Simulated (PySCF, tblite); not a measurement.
**C₄H₁₁GaGe: geometry, infrared bands and NMR shifts**

Wanted: the infrared bands and NMR shifts of C₄H₁₁GaGe (`[CH3][GaH][CH]1[CH2][GeH2][CH2]1`), by calculation.

The runs use tblite 0.8.0 and PySCF 2.14.0, with density-fitted response routines of our own; the level of theory stands in each step. All values are computed, except where a source is named. Atoms are numbered from 0 throughout.

**1. The molecule as given**

17 atoms, charge 0, multiplicity 1; geometry from: force field or distance geometry start.

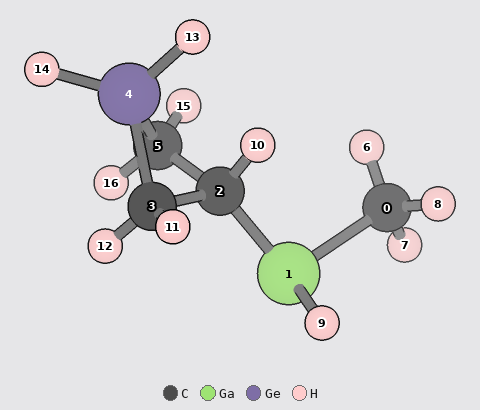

As it starts; carbon dark grey, gallium green, germanium purple, hydrogen pink, atoms numbered.

**2. Optimising the geometry with GFN2-xTB**

What the job is given:

```
{"job": {"kind": "relax", "xc": "GFN2-xTB", "basis": "xTB"}, "charge": 0, "multiplicity": 1}
C      2.888600     0.493300     0.337300
Ga     1.515200    -0.694900    -0.890200
C     -0.134000    -0.180900    -0.189500
C     -1.388300    -1.016800    -0.490000
Ge    -2.331800     0.195600     0.689000
C     -1.028300     1.038600    -0.484300
H      2.354100     1.369300     0.790400
H      3.656200     0.795800    -0.368700
H      3.370700    -0.145000     1.112800
H      1.820000    -2.337500    -0.639800
H     -0.022600    -0.220600     0.918100
H     -1.320300    -2.077800    -0.128000
H     -1.723100    -1.020200    -1.527900
H     -1.915800     0.194300     2.155900
H     -3.807400     0.468000     0.358800
H     -0.609200     1.999500    -0.114200
H     -1.330900     1.151500    -1.539600
```

Command:

```bash
OMP_NUM_THREADS=1 python probes_run.py task.json out
```

This one command runs all jobs of the session in turn.

The program printed:

```text
step      E/eV     max force
  0    -466.11056    4.425
  1    -466.76848    1.925
  2    -467.07785    1.399
  3    -467.30273    1.280
  4    -467.40176    0.963
  5    -467.49055    0.659
  6    -467.54717    0.538
  7    -467.58982    0.636
  8    -467.62065    0.498
  9    -467.64338    0.436
 10    -467.66784    0.383
 11    -467.69485    0.395
 12    -467.71461    0.333
 13    -467.72981    0.319
 14    -467.74506    0.291
 15    -467.75904    0.349
 16    -467.77092    0.286
 17    -467.78004    0.303
 18    -467.78921    0.339
 19    -467.80377    0.420
 20    -467.82801    0.533
 21    -467.85793    0.486
 22    -467.88267    0.461
 23    -467.90230    0.282
 24    -467.91766    0.306
 25    -467.93456    0.464
 26    -467.95850    0.548
 27    -467.98144    0.433
 28    -467.99451    0.306
 29    -468.00433    0.309
 30    -468.01510    0.460
 31    -468.02891    0.457
 32    -468.04662    0.268
 33    -468.05710    0.269
 34    -468.06701    0.304
 35    -468.07763    0.300
 36    -468.08946    0.258
 37    -468.09841    0.194
 38    -468.10471    0.161
 39    -468.10951    0.205
 40    -468.11394    0.223
 41    -468.11906    0.200
 42    -468.12471    0.177
 43    -468.13032    0.146
 44    -468.13469    0.163
 45    -468.13853    0.138
 46    -468.14106    0.091
 47    -468.14236    0.082
 48    -468.14330    0.081
 49    -468.14451    0.108
 50    -468.14675    0.107
 51    -468.14946    0.105
 52    -468.15159    0.132
 53    -468.15310    0.130
 54    -468.15477    0.104
 55    -468.15686    0.134
 56    -468.15923    0.121
 57    -468.16154    0.094
 58    -468.16362    0.098
 59    -468.16556    0.090
 60    -468.16741    0.109
 61    -468.16887    0.101
 62    -468.16983    0.071
 63    -468.17070    0.071
 64    -468.17171    0.092
 65    -468.17274    0.091
 66    -468.17368    0.068
 67    -468.17424    0.055
 68    -468.17466    0.046
 69    -468.17513    0.057
 70    -468.17572    0.068
 71    -468.17626    0.057
 72    -468.17665    0.043
 73    -468.17700    0.056
 74    -468.17746    0.067
 75    -468.17816    0.075
 76    -468.17916    0.088
 77    -468.18032    0.081
 78    -468.18151    0.088
 79    -468.18280    0.086
 80    -468.18419    0.107
 81    -468.18560    0.117
 82    -468.18704    0.104
 83    -468.18821    0.064
 84    -468.18893    0.053
 85    -468.18940    0.050
 86    -468.18992    0.067
 87    -468.19068    0.078
 88    -468.19163    0.074
 89    -468.19245    0.065
 90    -468.19300    0.058
 91    -468.19349    0.052
 92    -468.19422    0.075
 93    -468.19519    0.092
 94    -468.19601    0.065
 95    -468.19636    0.036
 96    -468.19650    0.033
 97    -468.19662    0.029
 98    -468.19679    0.036
 99    -468.19697    0.031
100    -468.19714    0.030
101    -468.19731    0.039
102    -468.19751    0.039
103    -468.19770    0.028
104    -468.19783    0.030
105    -468.19791    0.023
106    -468.19799    0.021
107    -468.19808    0.022
108    -468.19815    0.022
109    -468.19823    0.030
110    -468.19830    0.025
111    -468.19839    0.017
112    -468.19846    0.022
113    -468.19852    0.021
114    -468.19857    0.022
115    -468.19863    0.020
116    -468.19869    0.016
117    -468.19875    0.017
118    -468.19878    0.017
119    -468.19883    0.022
120    -468.19892    0.032
121    -468.19909    0.040
122    -468.19936    0.040
123    -468.19966    0.037
124    -468.19995    0.040
125    -468.20024    0.041
126    -468.20064    0.043
127    -468.20126    0.056
128    -468.20217    0.077
129    -468.20289    0.099
130    -468.20409    0.082
131    -468.20484    0.062
132    -468.20586    0.075
133    -468.20625    0.059
134    -468.20690    0.061
135    -468.20726    0.058
136    -468.20754    0.069
137    -468.20794    0.051
138    -468.20828    0.047
139    -468.20882    0.041
140    -468.20937    0.055
141    -468.21017    0.081
142    -468.21097    0.056
143    -468.21172    0.061
144    -468.21228    0.061
145    -468.21277    0.056
146    -468.21320    0.075
147    -468.21360    0.052
148    -468.21384    0.026
149    -468.21399    0.026
150    -468.21415    0.027
151    -468.21435    0.027
152    -468.21453    0.023
153    -468.21467    0.020
154    -468.21478    0.024
155    -468.21487    0.021
156    -468.21496    0.022
157    -468.21507    0.025
158    -468.21522    0.029
159    -468.21542    0.035
160    -468.21563    0.034
161    -468.21581    0.035
162    -468.21597    0.030
163    -468.21613    0.027
164    -468.21625    0.019
165    -468.21633    0.014
166    -468.21637    0.013
167    -468.21641    0.013
168    -468.21645    0.014
169    -468.21647    0.012
170    -468.21649    0.011
171    -468.21651    0.009
```

Relaxation path: (not every step is listed)

```tsv
step	energy from step 0 (eV)	largest force (eV/Å)
0	0.0000	4.4250
1	-0.6579	1.9251
2	-0.9673	1.3994
3	-1.1922	1.2795
4	-1.2912	0.9634
5	-1.3800	0.6593
6	-1.4366	0.5380
7	-1.4793	0.6362
8	-1.5101	0.4982
23	-1.7917	0.2824
38	-1.9941	0.1612
53	-2.0425	0.1295
68	-2.0641	0.0457
83	-2.0777	0.0640
98	-2.0862	0.0360
113	-2.0880	0.0206
128	-2.0916	0.0767
143	-2.1012	0.0613
158	-2.1047	0.0291
166	-2.1058	0.0127
167	-2.1058	0.0127
168	-2.1059	0.0144
169	-2.1059	0.0124
170	-2.1059	0.0107
171	-2.1060	0.0093
```

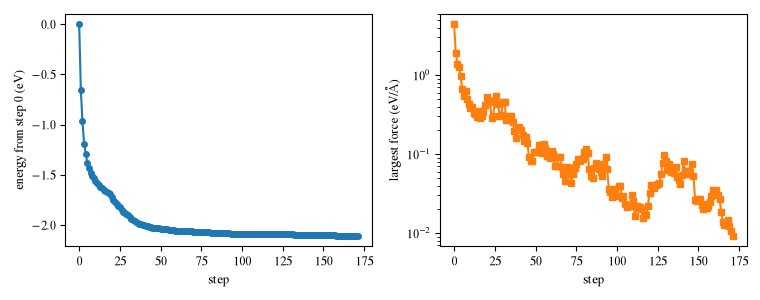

Energy and largest force along the relaxation.

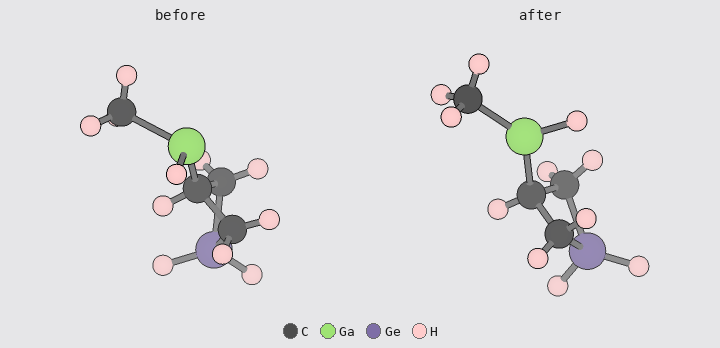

The geometry before (left) and after (right).

Distances of close pairs at the start and the end, largest changes first:

```tsv
bond	before (Å)	after (Å)	change (Å)
Ga1–C2	1.864	2.053	+0.189
C0–Ga1	2.192	2.042	-0.150
Ga1–H9	1.689	1.612	-0.077
C3–Ge4	1.937	1.993	+0.056
Ge4–C5	1.946	1.993	+0.047
C3–H11	1.123	1.090	-0.033
C0–H6	1.122	1.094	-0.028
C5–H15	1.112	1.090	-0.021
```

The end geometry stands in the next job.

**3. Vibrational analysis with GFN2-xTB**

What the job is given:

```
{"job": {"kind": "ir", "xc": "GFN2-xTB", "basis": "xTB"}, "charge": 0, "multiplicity": 1}
C      3.413949     0.034337     0.099578
Ga     1.473838    -0.046640    -0.531700
C     -0.333413     0.067937     0.435174
C     -1.190916    -1.180035     0.138582
Ge    -2.799634    -0.004674     0.171086
C     -1.226133     1.168383    -0.175089
H      3.551083     0.799053     0.870006
H      4.081672     0.263504    -0.736577
H      3.728059    -0.922820     0.525762
H      1.160359    -0.266557    -2.097671
H     -0.264182     0.214558     1.520234
H     -1.057534    -2.008109     0.834731
H     -1.006048    -1.541255    -0.878517
H     -3.376834     0.172194     1.560405
H     -3.993564    -0.146696    -0.772550
H     -1.118956     2.153844     0.278820
H     -1.048744     1.255006    -1.252186
```

The program printed:

```text
mode    cm-1     km/mol
  1     -39.7      0.18
  2      32.6      0.48
  3      61.6      0.27
  4     105.2      1.54
  5     119.6      1.33
  6     164.9      2.02
  7     314.3     67.47
  8     348.9      7.23
  9     363.2     60.77
 10     464.6      9.80
 11     465.3      8.59
 12     502.3    173.76
 13     536.0     64.77
 14     552.0     61.12
 15     582.7    144.47
 16     591.4     39.22
 17     659.0    264.16
 18     703.3     10.74
 19     739.4     36.19
 20     784.2    333.60
 21     833.3     98.48
 22     920.3      2.56
 23     983.6      0.40
 24    1026.2      0.01
 25    1036.9    122.67
 26    1124.3      4.64
 27    1148.1      0.94
 28    1198.4      3.65
 29    1253.0      9.71
 30    1264.0      0.10
 31    1433.0      1.36
 32    1436.3      2.75
 33    1437.7     91.15
 34    1442.1     66.92
 35    1452.5    341.78
 36    1766.2    668.28
 37    1918.7    533.04
 38    2873.4     68.50
 39    2896.9      0.44
 40    2901.9     49.20
 41    2931.7     13.61
 42    2936.0     36.34
 43    2939.1     24.76
 44    2963.9     56.55
 45    2966.5     29.97
```

Which atoms move in the most intense modes:

```tsv
cm⁻¹	km/mol	atoms
502	173.8	C0 40 %, Ga1 22 %
583	144.5	C3 24 %, C5 24 %, Ge4 14 %, H14 11 %
659	264.2	H9 35 %, H7 23 %, H6 17 %, C0 12 %
784	333.6	H14 38 %, H13 31 %
1037	122.7	H10 48 %, C2 19 %, H16 15 %, H12 15 %
1452	341.8	H9 63 %, H8 16 %, H6 10 %
1766	668.3	H14 86 %, H13 13 %
1919	533.0	H13 86 %, H14 12 %
```

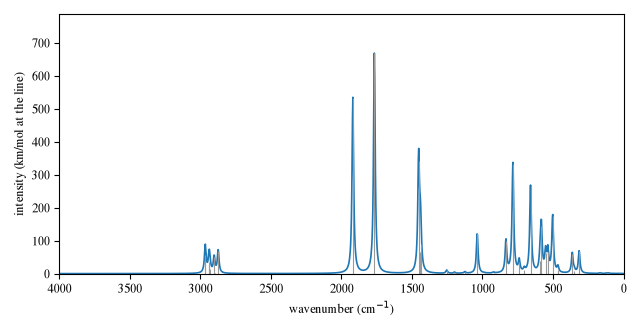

The infrared spectrum from these modes, unscaled. Lines are broadened to a width of 14 cm⁻¹ (Lorentzian).

**4. Shielding tensors: PBE0/pcSseg-1**

Same as in step 3 but for these lines:

```diff
@@ -1,2 +1,2 @@
-{"job": {"kind": "ir", "xc": "GFN2-xTB", "basis": "xTB"}, "charge": 0, "multiplicity": 1}
+{"job": {"kind": "nmr", "xc": "PBE0", "basis": "pcSseg-1"}, "charge": 0, "multiplicity": 1}
 C      3.413949     0.034337     0.099578
```

Level: GIAO PBE0/pcSseg-1 NMR shielding, non-relativistic, gas phase.

The program printed:

```text
coarse grid: 62744 points
cycle   1  E = -4159.5362153891  dE = -9.050e-01  |g| = 1.335e+00  |ddm| = 3.844e+00
cycle   2  E = -4159.3985716572  dE =  1.376e-01  |g| = 1.545e+00  |ddm| = 1.600e+00
cycle   3  E = -4159.6925930706  dE = -2.940e-01  |g| = 1.644e-01  |ddm| = 1.110e+00
cycle   4  E = -4159.6975852402  dE = -4.992e-03  |g| = 7.912e-02  |ddm| = 2.203e-01
cycle   5  E = -4159.6990668014  dE = -1.482e-03  |g| = 1.042e-02  |ddm| = 8.257e-02
cycle   6  E = -4159.6990886958  dE = -2.189e-05  |g| = 3.537e-03  |ddm| = 1.026e-02
cycle   7  E = -4159.6990905432  dE = -1.847e-06  |g| = 5.189e-04  |ddm| = 2.805e-03
final grid: 130256 points
cycle   8  E = -4159.6990890806  dE = -4.231e-08  |g| = 6.036e-04  |ddm| = 2.185e-03
cycle   9  E = -4159.6990890402  dE =  4.036e-08  |g| = 7.958e-04  |ddm| = 1.282e-03
cycle  10  E = -4159.6990891601  dE = -1.199e-07  |g| = 6.214e-05  |ddm| = 6.453e-04
cycle  11  E = -4159.6990891610  dE = -8.922e-10  |g| = 1.794e-05  |ddm| = 7.687e-05
converged SCF energy = -4159.6990891610

GIAO shielding tensors (ppm)
atom      isotropic    diamagn.    paramagn.     s11        s22        s33       span
  0 C      183.750     251.928     -68.178    167.599    187.667    195.985     28.386
  1 Ga    1138.854    2638.854   -1500.000    965.152   1194.907   1256.503    291.351
  2 C      151.879     252.151    -100.273    113.907    170.661    171.068     57.161
  3 C      162.234     249.790     -87.556    127.454    171.798    187.449     59.995
  4 Ge    1378.930    2757.474   -1378.544   1170.456   1409.689   1556.645    386.189
  5 C      162.033     249.728     -87.695    127.282    171.368    187.448     60.165
  6 H       31.234      30.255       0.979     26.406     28.961     38.334     11.928
  7 H       30.852      28.398       2.454     26.071     28.272     38.212     12.141
  8 H       31.382      29.473       1.909     27.048     28.431     38.666     11.619
  9 H       25.236      29.059      -3.823     20.617     21.738     33.353     12.736
 10 H       28.852      34.032      -5.181     25.718     29.065     31.772      6.053
 11 H       30.124      30.738      -0.614     25.264     26.929     38.180     12.916
 12 H       29.461      30.993      -1.532     25.512     29.524     33.347      7.835
 13 H       26.493      29.762      -3.269     21.298     21.882     36.300     15.002
 14 H       25.863      28.405      -2.542     19.601     20.052     37.934     18.333
 15 H       30.095      30.679      -0.584     25.261     26.881     38.143     12.883
 16 H       29.444      30.953      -1.509     25.499     29.465     33.368      7.870
```

It took 90 s on 1 thread of Arm Neoverse N1, shared host; peak memory 1 GiB.

The references, computed at this level on geometries of the same kind, shield at (ppm): 1H TMS 31.72, 13C TMS 186.9, 73Ge GeMe4 1331. Their shielding less the atom's gives the shift. The references are single molecules in the gas phase. Atoms listed in one row are averaged.

```tsv
atoms	environment	σ (ppm)	δ (ppm)
C2	sp3 CH bonded to Ga	151.9	35.0
C3, C5	sp3 CH2 bonded to Ge	162.1	24.8
C0	methyl carbon bonded to Ga	183.8	3.2
H9	hydrogen on a Ga bonded to 2 C	25.24	6.48
H14	hydrogen on a germanium bonded to 2 C, in a 4-membered ring	25.86	5.85
H13	hydrogen on a germanium bonded to 2 C, in a 4-membered ring	26.49	5.22
H10	hydrogen on an sp3 CH bonded to Ga	28.85	2.87
H12, H16	hydrogen on an sp3 CH2 bonded to Ge	29.45	2.26
H11, H15	hydrogen on an sp3 CH2 bonded to Ge	30.11	1.61
H6, H7, H8	hydrogen on a methyl carbon bonded to Ga	31.16	0.56
Ga1	Ga bonded to 2 C, H	1139	–
Ge4	germanium bonded to 2 C, 2 H, in a 4-membered ring	1379	-48
```

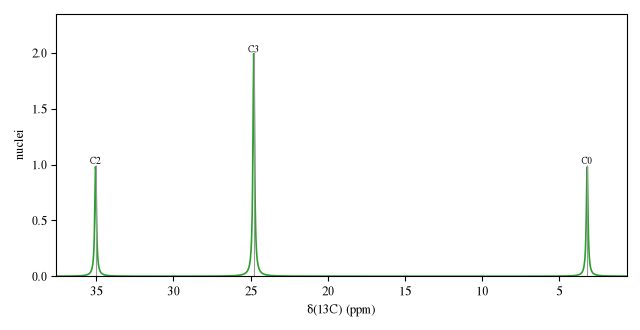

13C lines at the computed shifts, without couplings. Lines are broadened to a width of 0.13 ppm (Lorentzian).

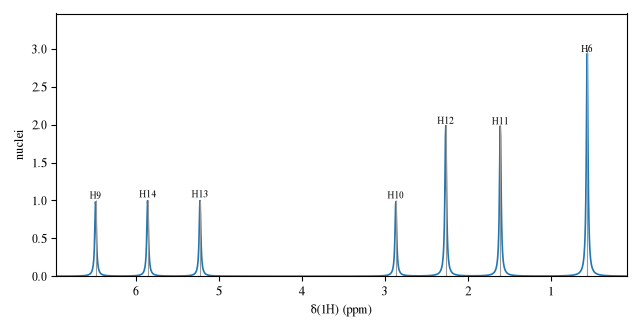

1H lines at the computed shifts, without couplings. Lines are broadened to a width of 0.02 ppm (Lorentzian).

Charges from the same density, by scheme (e):

```tsv
atoms	Mulliken	IAO	Hirshfeld	ESP fit
C0	-0.66	-0.71	-0.25	-0.86
Ga1	0.71	0.64	0.46	0.75
C2	-0.63	-0.36	-0.15	-0.20
C3, C5	-0.38	-0.48	-0.16	-0.23
Ge4	0.38	0.60	0.33	0.27
```

IAO charges:

C0 -0.71; Ga1 0.64; C2 -0.36; C3 -0.48; Ge4 0.60; C5 -0.48; H6 0.15; H7 0.15; H8 0.15; H9 -0.16; H10 0.13; H11 0.14; H12 0.14; H13 -0.10; H14 -0.09; H15 0.14; H16 0.14

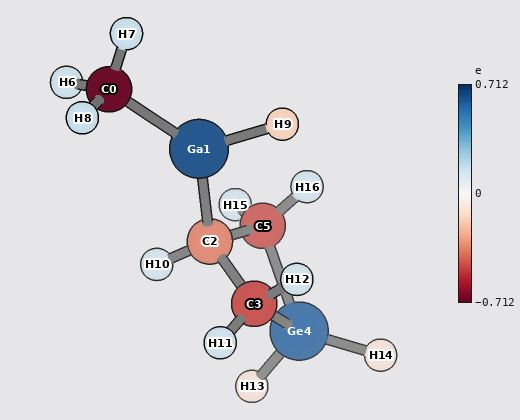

IAO charges, as colours on the atoms.

Mayer bond orders: C0–Ga1 0.91, Ga1–C2 0.73, C2–C3 0.95, C3–Ge4 0.94, Ge4–C5 0.94, C5–C2 0.95.

Ring of atoms C2, C3, Ge4, C5: NICS(0) -0.5, NICS(1) -1.2, NICS(1)zz 6.3 ppm (means of both faces).

The fields below are evaluated on a grid from the run's orbitals.

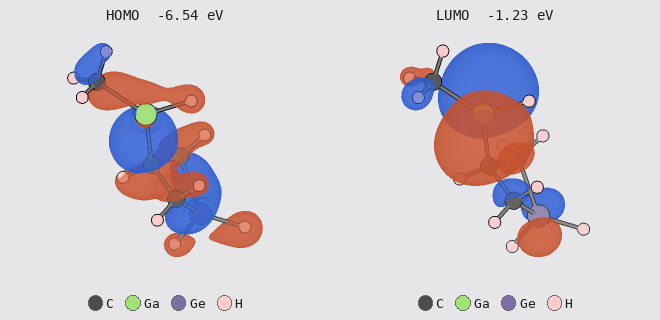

PBE0/pcSseg-1 orbitals near the gap, drawn at the value that encloses 70 % of each; the two colours are the two signs.

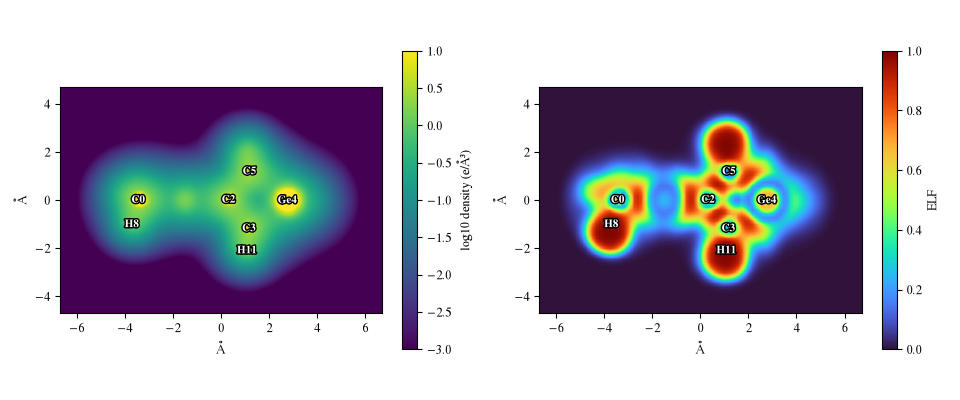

Density (left) and ELF (right) in a plane through or near 7 of the atoms.

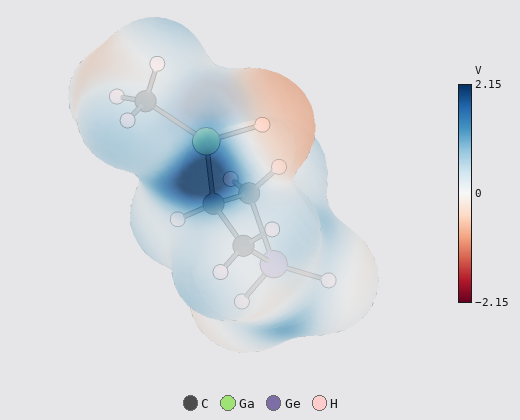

The potential that a unit positive charge feels on the 0.002 e/bohr³ surface, from -0.60 to 2.15 V.

**5. What came out**

```
                                                               quantity                                         value
                              strongest single infrared mode (GFN2-xTB)                         1766 cm⁻¹, 668 km/mol
                                           zero-point energy (GFN2-xTB)                                 76.0 kcal/mol
13C shifts against TMS (PBE0/pcSseg-1, means over atoms taken as alike)                           35.0, 24.8, 3.2 ppm
 1H shifts against TMS (PBE0/pcSseg-1, means over atoms taken as alike)  6.48, 5.85, 5.22, 2.87, 2.26, 1.61, 0.56 ppm
                              73Ge shifts against GeMe4 (PBE0/pcSseg-1)                                       -48 ppm
                                       shieldings of Ga (PBE0/pcSseg-1)                                Ga1 1138.9 ppm
                                  surface potential, least and greatest                            -0.60 V and 2.15 V
```

**Reading.** The optimisation took 171 steps and gained 2.106 eV; among the close pairs (by a distance rule), Ga1–C2 changed most, from 1.864 to 2.053 Å. The lowest mode is imaginary (40i cm⁻¹), so the xTB geometry is not a minimum. The strongest single mode, at 1766 cm⁻¹, moves mainly H14. GFN2-xTB is a fitted tight-binding method: band positions and strengths are rough. Its intensities can rank the bands wrongly. At PBE0/pcSseg-1: Shielding is most anisotropic at Ge4 (span 386 ppm, paramagnetic term -1379 ppm). At PBE0/pcSseg-1, counted by nearest atom on the grid, the HOMO lies on C2 28 %; Ga1 14 %, the LUMO on Ga1 49 %; H9 12 %. Spin-orbit coupling is left out, which matters for shieldings and couplings at and beside the heavy atoms.
